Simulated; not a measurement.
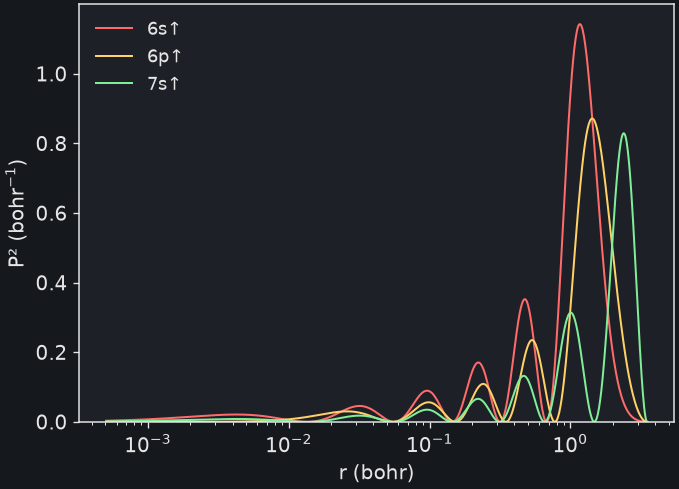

The Es⁺ ion; electrons: [Rn] 5f11 7s1 (high spin). It sits in a hard spherical wall of radius 3.5 bohr. Computed with the in-house radial solver: scalar-relativistic Kohn-Sham, PBE, spin-polarised, spherical densities, finite nucleus.

```
Z 99
configuration [Rn] 5f11 7s1 6d0 7p0 6f0
relativity scalar-relativistic
functional pbe,pbe
spin polarised
nucleus finite rms 5.8505 fm
wall 3.5 bohr
c 137.035999084
```

Launched within a batch that task.json describes:
```bash
python run_ks.py task.json out
```

The plot shows the radial probability densities P² of 6p up, 6s up and 7s up.

### Read the plot.

6s up: outer maximum at 1.17 bohr, ⟨r⟩ = 1.28 bohr, 5 nodes, eigenvalue −59.1 eV; 6p up: outer maximum at 1.43 bohr, ⟨r⟩ = 1.59 bohr, 4 nodes, eigenvalue −25.9 eV; 7s up: outer maximum at 2.39 bohr, ⟨r⟩ = 2.19 bohr, 6 nodes, eigenvalue 8.44 eV.

Time and hardware: the run behind this needed 0.35 s of wall time on one thread (processor not recorded).
